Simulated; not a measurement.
Geometry relaxation of Mg31SnS32 (charge +2) (part 1 of 3)

System: Mg31SnS32 (defect cell, 64 atoms in the cell, total charge +2).
Method: DFT, PBEsol, PAW, plane waves.

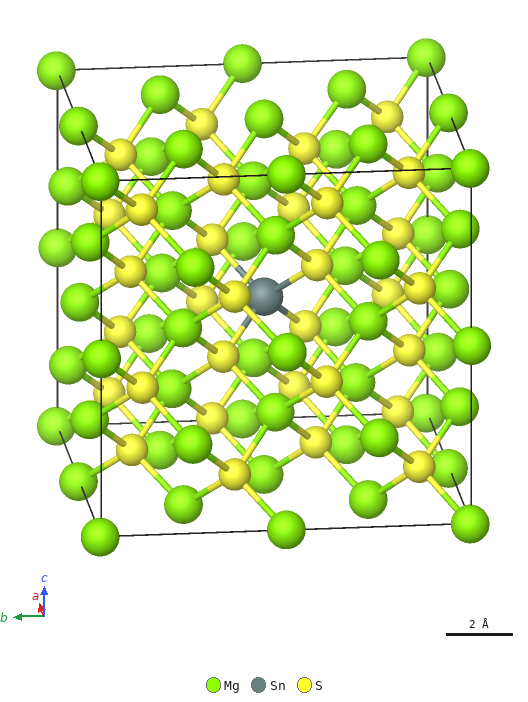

Fig. 1: The starting structure (ball-and-stick view of the cell of the calculation, seen at an oblique angle). Near neighbours in the crystal (not all of them lie inside the picture): Mg has 4 S at 2.38 to 2.54 Å; Sn has 4 S at 2.44 to 2.50 Å; S has 4 Mg at 2.38 to 2.54 Å; S has 3 Mg at 2.41 to 2.46 Å and 1 Sn at 2.44 to 2.50 Å.

Input file
```yaml
crystal:
  lattice:
    - [11.303065, 0.000000, 0.000000]
    - [0.000000, 11.303065, 0.000000]
    - [0.000000, 0.000000, 11.303065]
  atoms:
    - { symbol: Mg, position: [0.998071, 0.003474, 0.999354] }
    - { symbol: Mg, position: [0.003848, 0.998602, 0.499146] }
    - { symbol: Mg, position: [0.001333, 0.499887, 0.999975] }
    - { symbol: Mg, position: [0.999169, 0.497345, 0.500049] }
    - { symbol: Mg, position: [0.500115, 0.002571, 0.998964] }
    - { symbol: Mg, position: [0.500400, 0.998691, 0.503087] }
    - { symbol: Mg, position: [0.499383, 0.501142, 0.000708] }
    - { symbol: Mg, position: [0.248716, 0.249382, 0.999042] }
    - { symbol: Mg, position: [0.249314, 0.248830, 0.500264] }
    - { symbol: Mg, position: [0.250683, 0.748306, 0.002673] }
    - { symbol: Mg, position: [0.248677, 0.750513, 0.500158] }
    - { symbol: Mg, position: [0.747504, 0.248129, 0.997527] }
    - { symbol: Mg, position: [0.750691, 0.251742, 0.500013] }
    - { symbol: Mg, position: [0.750823, 0.752148, 0.999939] }
    - { symbol: Mg, position: [0.751501, 0.746847, 0.497836] }
    - { symbol: Mg, position: [0.250516, 0.002077, 0.250421] }
    - { symbol: Mg, position: [0.249109, 0.000668, 0.750516] }
    - { symbol: Mg, position: [0.247553, 0.500909, 0.254461] }
    - { symbol: Mg, position: [0.250199, 0.499223, 0.751234] }
    - { symbol: Mg, position: [0.747965, 0.000603, 0.248972] }
    - { symbol: Mg, position: [0.749997, 0.001659, 0.751655] }
    - { symbol: Mg, position: [0.752369, 0.498884, 0.249577] }
    - { symbol: Mg, position: [0.746253, 0.500658, 0.749972] }
    - { symbol: Mg, position: [0.000612, 0.248439, 0.249881] }
    - { symbol: Mg, position: [0.000689, 0.245922, 0.749621] }
    - { symbol: Mg, position: [0.001131, 0.752166, 0.249810] }
    - { symbol: Mg, position: [0.999283, 0.746663, 0.747884] }
    - { symbol: Mg, position: [0.502193, 0.252416, 0.249213] }
    - { symbol: Mg, position: [0.497179, 0.250002, 0.748604] }
    - { symbol: Mg, position: [0.502782, 0.749196, 0.249738] }
    - { symbol: Mg, position: [0.500563, 0.748455, 0.751779] }
    - { symbol: Sn, position: [0.502218, 0.500621, 0.499953], spin: 0.4 }
    - { symbol: S, position: [0.126517, 0.125714, 0.124849] }
    - { symbol: S, position: [0.126353, 0.124513, 0.626614] }
    - { symbol: S, position: [0.124084, 0.624709, 0.122392] }
    - { symbol: S, position: [0.125861, 0.624330, 0.622148] }
    - { symbol: S, position: [0.625430, 0.124442, 0.124350] }
    - { symbol: S, position: [0.624199, 0.124008, 0.625394] }
    - { symbol: S, position: [0.624299, 0.626251, 0.124152] }
    - { symbol: S, position: [0.625106, 0.625800, 0.626586], spin: 0.4 }
    - { symbol: S, position: [0.380120, 0.375406, 0.123714] }
    - { symbol: S, position: [0.372244, 0.372906, 0.624658], spin: 0.4 }
    - { symbol: S, position: [0.373476, 0.872832, 0.122609] }
    - { symbol: S, position: [0.375086, 0.876367, 0.623864] }
    - { symbol: S, position: [0.876681, 0.374050, 0.123973] }
    - { symbol: S, position: [0.874963, 0.376437, 0.627425] }
    - { symbol: S, position: [0.875087, 0.874467, 0.125493] }
    - { symbol: S, position: [0.877356, 0.873856, 0.627039] }
    - { symbol: S, position: [0.375994, 0.123025, 0.374637] }
    - { symbol: S, position: [0.377261, 0.124126, 0.873639] }
    - { symbol: S, position: [0.375454, 0.625751, 0.375479], spin: 0.4 }
    - { symbol: S, position: [0.373024, 0.624680, 0.874670] }
    - { symbol: S, position: [0.875580, 0.121721, 0.375724] }
    - { symbol: S, position: [0.872609, 0.124079, 0.876160] }
    - { symbol: S, position: [0.875646, 0.623356, 0.374873] }
    - { symbol: S, position: [0.873240, 0.624900, 0.873976] }
    - { symbol: S, position: [0.126600, 0.376033, 0.373437] }
    - { symbol: S, position: [0.121853, 0.374823, 0.877226] }
    - { symbol: S, position: [0.123970, 0.873624, 0.375844] }
    - { symbol: S, position: [0.125185, 0.875919, 0.876173] }
    - { symbol: S, position: [0.624135, 0.374659, 0.374103], spin: 0.4 }
    - { symbol: S, position: [0.625532, 0.376929, 0.873600] }
    - { symbol: S, position: [0.626073, 0.875351, 0.376464] }
    - { symbol: S, position: [0.624351, 0.873501, 0.874678] }
  symmetry: { detect: false }
kpoints:
  mp_grid: { grid: [1, 1, 1], shift: [0.25, 0.25, 0.25] }
hamiltonian:
  xc: pbesol
total_charge: 2
magnetization:
  spin_polarized: true
scf:
  occupations: { method: fermi_dirac, width: 0.01 }
relax:
  f_tol: 0.03
  max_steps: 80
  escape_saddle: false
  adjacent_minimum: "off"
output:
  forces: true
  eigenvalues: true
  populations: true
  charged_corrections: { epsilon: 8 }
```

Hardware: 1 × NVIDIA H100 80GB HBM3, 4 threads of AMD EPYC, 45 GiB of memory available, shared host.

Command:
```bash
dft run in.yaml --threads 4 --pin off --max-ram 42750MiB --runs-dir r --events-out ev --progress --plain --backend cuda --devices 0, --max-vram 37GiB
```

The program's output
```
Pseudopotentials: kind: paw
Functional definition: PBEsol
  exchange = pbesol_x
  correlation = pbesol_c
Crystal: 64 atoms, lattice volume = 1444.071 Å³
Basis set: ecut = 420 eV, 28257 PW (Γ), exchange–correlation on 160×160×160 points (8 copies of the dense FFT grid, shifted against one another)
Bands: 322, of which v1, the nominal top of the filled ones, is band 257 counted from 1 (256 counted from 0)
Symmetry: 1 space group operations
k-points: 1
Non-local potential: Mg, projectors of the file, l = 0: 3, l = 1: 2, l = 2: 1
Non-local potential: Sn, projectors of the file, l = 0: 2, l = 1: 2, l = 2: 2, l = 3: 2
Non-local potential: S, projectors of the file, l = 0: 2, l = 1: 2, l = 2: 2
PAW form: soft (Blöchl's): semilocal exchange-correlation on the pseudo side does not see the compensation charge
PAW frozen core: Mg, regenerated for the run's functional, and the local potential with it (the file was generated under x = pbe(κ = 0.804, μ = 0.2195149727645171), c = pbe(β = 0.06672455060314922))
PAW frozen core: Sn, regenerated for the run's functional, and the local potential with it (the file was generated under x = pbe(κ = 0.804, μ = 0.2195149727645171), c = pbe(β = 0.06672455060314922))
PAW frozen core: S, regenerated for the run's functional, and the local potential with it (the file was generated under x = pbe(κ = 0.804, μ = 0.2195149727645171), c = pbe(β = 0.06672455060314922))
PAW one-centre angular grid: Mg, 110 points (default); XC on 64 Gauss nodes
PAW one-centre angular grid: Sn, 590 points (default); XC on 64 Gauss nodes
PAW one-centre angular grid: S, 110 points (default); XC on 64 Gauss nodes
Initial density: superposition of atomic densities (chi_scale 0.1, normalization cell, long waves kept (reshape's long-wave potential 0.17 eV rms))
Starting moments: Σ|m| = 2 μB on 5 of 64 sites
Initial wavefunctions: pseudopotential atomic-orbital guess
Functional: x = pbesol(κ = 0.804, μ = 0.12345679012345678), c = pbesol(β = 0.046)
SCF iter   1: F=—  HF=-93645.298102 eV  |F-HF|=—  |Δ(HF+E_count)|=         —  Δρ=2.13e-2 (↑2.13e-2 ↓2.12e-2)  dr2=3.07e1  dr2_m=2.13e-1  M=0.000 μB ∫|m|=0.262 μB  β_m=0.30  ethr=3.10e-3  ⟨swp⟩=6.0  Hψ=2770  notcnv=0  defer=44
preconditioner: auto → Resta (q_TF=auto, 2.297 Å⁻¹)  ε∞=3.5  [insulator: Δε(μ)=3.460 eV  Ē_g=9.897 eV  σ=0.010 eV  W_gap=1.00  n_scr=304 (ndim 8)  ℏωp=15.6 eV  f_vac=0.000  D(μ)=0.00/eV (n_scr^D=0)  ε∞_Penn≈3.5]
spin=Collinear: Resta preconditioning applied to the charge; magnetization (m = ρ↑ − ρ↓) channel mixes plain (no charge-response kernel on spin).
SCF iter   2: F=—  HF=-93640.146379 eV  |F-HF|=—  |Δ(HF+E_count)|=    5.15e0  Δρ=1.48e-2 (↑1.47e-2 ↓1.48e-2)  dr2=1.48e1  dr2_m=1.10e-1  M=0.000 μB ∫|m|=0.192 μB  β_m=0.30  ethr=3.10e-3  ⟨swp⟩=2.0  Hψ=752  notcnv=0  defer=120
SCF iter   3: F=—  HF=-93636.601566 eV  |F-HF|=—  |Δ(HF+E_count)|=    3.54e0  Δρ=4.46e-3 (↑4.05e-3 ↓4.46e-3)  dr2=1.05e0  dr2_m=5.58e-2  M=0.000 μB ∫|m|=0.139 μB  β_m=0.30  ethr=2.88e-3  ⟨swp⟩=5.0  Hψ=1216  notcnv=0  defer=122
SCF iter   4: F=—  HF=-93636.474257 eV  |F-HF|=—  |Δ(HF+E_count)|=   1.27e-1  Δρ=1.88e-3 (↑1.88e-3 ↓1.81e-3)  dr2=1.05e-1  dr2_m=2.86e-2  M=0.000 μB ∫|m|=0.105 μB  β_m=0.30  ethr=2.04e-4  ⟨swp⟩=3.0  Hψ=1024  notcnv=0  defer=122
SCF iter   5: F=—  HF=-93636.495608 eV  |F-HF|=—  |Δ(HF+E_count)|=   2.14e-2  Δρ=1.42e-3 (↑1.42e-3 ↓1.34e-3)  dr2=3.36e-2  dr2_m=1.47e-2  M=0.000 μB ∫|m|=0.082 μB  β_m=0.30  ethr=2.05e-5  ⟨swp⟩=3.0  Hψ=851  notcnv=0  defer=122
SCF iter   6: F=—  HF=-93636.520022 eV  |F-HF|=—  |Δ(HF+E_count)|=   2.44e-2  Δρ=8.13e-4 (↑7.67e-4 ↓8.13e-4)  dr2=2.29e-3  dr2_m=7.61e-3  M=0.000 μB ∫|m|=0.062 μB  β_m=0.30  ethr=6.53e-6  ⟨swp⟩=3.0  Hψ=804  notcnv=0  defer=122
SCF iter   7: F=—  HF=-93636.523708 eV  |F-HF|=—  |Δ(HF+E_count)|=   3.69e-3  Δρ=5.72e-4 (↑5.45e-4 ↓5.72e-4)  dr2=5.96e-4  dr2_m=3.95e-3  M=0.000 μB ∫|m|=0.047 μB  β_m=0.30  ethr=4.46e-7  ⟨swp⟩=2.0  Hψ=1044  notcnv=0  defer=122
Mixer restart at iter 7: flushing history
spin-set hold released at iteration 7 (site moments contracting): the magnetisation degrees of freedom join the quasi-Newton model from the next iteration; the mixer history was flushed
SCF iter   8: F=—  HF=-93636.525331 eV  |F-HF|=—  |Δ(HF+E_count)|=   1.62e-3  Δρ=4.12e-4 (↑3.96e-4 ↓4.12e-4)  dr2=3.31e-4  dr2_m=2.06e-3  M=0.000 μB ∫|m|=0.037 μB  β_m=0.65  ethr=1.16e-7  ⟨swp⟩=2.0  Hψ=690  notcnv=0  defer=122
SCF iter   9: F=—  HF=-93636.527421 eV  |F-HF|=—  |Δ(HF+E_count)|=   2.09e-3  Δρ=2.85e-5 (↑2.85e-5 ↓2.38e-5)  dr2=1.74e-5  dr2_m=6.42e-6  M=0.000 μB ∫|m|=0.005 μB  β_m=0.73  ethr=6.45e-8  ⟨swp⟩=3.5  Hψ=815  notcnv=0  defer=122
SCF iter  10: F=—  HF=-93636.527457 eV  |F-HF|=—  |Δ(HF+E_count)|=   3.64e-5  Δρ=1.00e-5 (↑8.57e-6 ↓1.00e-5)  dr2=4.05e-6  dr2_m=6.38e-7  M=0.000 μB ∫|m|=0.002 μB  β_m=0.87  ethr=3.38e-9  ⟨swp⟩=19.0  Hψ=4432  notcnv=0
SCF iter  11: F=-93636.527465 eV  HF=-93636.527464 eV  |F-HF|=8.72e-8  |Δ(HF+E_count)|=   7.08e-6  Δρ=1.94e-6 (↑1.71e-6 ↓1.94e-6)  dr2=3.06e-7  dr2_m=4.29e-9  M=0.000 μB ∫|m|=0.000 μB  ethr=7.88e-10  ⟨swp⟩=4.0  Hψ=1694  notcnv=0
WARN: the starting moments were not kept: the SCF closed with an absolute magnetisation of 9.4e-5 μB, where they sum to 2 μB in size (5 sites). That is at most 0.1 of that sum. Measured as dr2_m measures the in/out step, that magnetisation stands 1.7e-10 eV from none, at or under the dr2_threshold of 2.3e-5 eV: it is no larger than a step whose dr2_m would equal this threshold. The system may hold
SCF 1 converged in 11 iterations: F = -93636.527465 eV  dr2 = 3.06e-7
  greatest PAW one-centre occupation: 1.000 electrons in one spin orbital (limit 2), on the Mg atom at site 22 (counted from 0), in its partial waves of l = 0
relax step   1: F+E_penalty+E_count = -93636.52746453 eV  Δ(F+E_penalty+E_count) = +0.000e0 eV  max|allowed force component| = 9.833e-1 eV/Å  Δτ_max = 0.0000 Å  (11 SCF iters, dr2 threshold 2.25e-5 eV, accepted)
Initial density: handed on by an earlier stage of this run
Starting moments: Σ|m| = 2 μB on 5 of 64 sites; this step starts from the density that it was given
Initial wavefunctions: those handed on with the density
iter 1 solved again at ethr=4.52e-5 eV; its pass at ethr=3.10e-3 eV (dr2=2.33e-1 eV) is discarded
SCF iter   1: F=—  HF=-93637.372695 eV  |F-HF|=—  |Δ(HF+E_count)|=         —  Δρ=2.25e-3 (↑2.20e-3 ↓2.25e-3)  dr2=2.32e-1  dr2_m=4.91e-4  M=0.000 μB ∫|m|=0.011 μB  β_m=0.30  ethr=4.52e-5  ⟨swp⟩=2.0  Hψ=2128  notcnv=0  defer=120
preconditioner: auto → Resta (q_TF=auto, 2.297 Å⁻¹)  ε∞=3.6  [insulator: Δε(μ)=1.852 eV  Ē_g=9.690 eV  σ=0.010 eV  W_gap=1.00  n_scr=304 (ndim 8)  ℏωp=15.6 eV  f_vac=0.017  D(μ)=0.00/eV (n_scr^D=0)  ε∞_Penn≈3.6]
spin=Collinear: Resta preconditioning applied to the charge; magnetization (m = ρ↑ − ρ↓) channel mixes plain (no charge-response kernel on spin).
SCF iter   2: F=—  HF=-93637.341366 eV  |F-HF|=—  |Δ(HF+E_count)|=   3.13e-2  Δρ=1.59e-3 (↑1.57e-3 ↓1.59e-3)  dr2=1.07e-1  dr2_m=2.51e-4  M=0.000 μB ∫|m|=0.009 μB  β_m=0.63  ethr=4.52e-5  ⟨swp⟩=2.0  Hψ=534  notcnv=0  defer=120
SCF iter   3: F=—  HF=-93637.322898 eV  |F-HF|=—  |Δ(HF+E_count)|=   1.85e-2  Δρ=1.93e-4 (↑1.93e-4 ↓1.92e-4)  dr2=2.62e-3  dr2_m=2.73e-6  M=0.000 μB ∫|m|=0.002 μB  β_m=0.76  ethr=2.08e-5  ⟨swp⟩=3.0  Hψ=996  notcnv=0  defer=120
SCF iter   4: F=—  HF=-93637.323622 eV  |F-HF|=—  |Δ(HF+E_count)|=   7.24e-4  Δρ=4.75e-5 (↑4.75e-5 ↓4.75e-5)  dr2=2.82e-4  dr2_m=5.35e-8  M=0.000 μB ∫|m|=0.000 μB  β_m=0.88  ethr=5.10e-7  ⟨swp⟩=2.0  Hψ=1104  notcnv=0  defer=120
SCF iter   5: F=-93637.323662 eV  HF=-93637.323672 eV  |F-HF|=9.74e-6  |Δ(HF+E_count)|=   5.00e-5  Δρ=1.65e-5 (↑1.65e-5 ↓1.65e-5)  dr2=3.17e-5  dr2_m=1.88e-9  M=0.000 μB ∫|m|=0.000 μB  ethr=1.18e-8  ⟨swp⟩=12.0  Hψ=3660  notcnv=0
the starting moments were not kept: the SCF closed with an absolute magnetisation of 2.6e-5 μB, where they sum to 2 μB in size (5 sites). That is at most 0.1 of that sum. Measured as dr2_m measures the in/out step, that magnetisation stands 2.8e-11 eV from none, at or under the dr2_threshold of 6.0e-5 eV: it is no larger than a step whose dr2_m would equal this threshold.
SCF 2 converged in 5 iterations: F = -93637.323662 eV  dr2 = 3.17e-5
  greatest PAW one-centre occupation: 1.000 electrons in one spin orbital (limit 2), on the Mg atom at site 5 (counted from 0), in its partial waves of l = 0
relax step   2: F+E_penalty+E_count = -93637.32366226 eV  Δ(F+E_penalty+E_count) = -7.962e-1 eV  max|allowed force component| = 3.259e-1 eV/Å  Δτ_max = 0.0938 Å  (5 SCF iters, dr2 threshold 6.04e-5 eV, accepted)
```
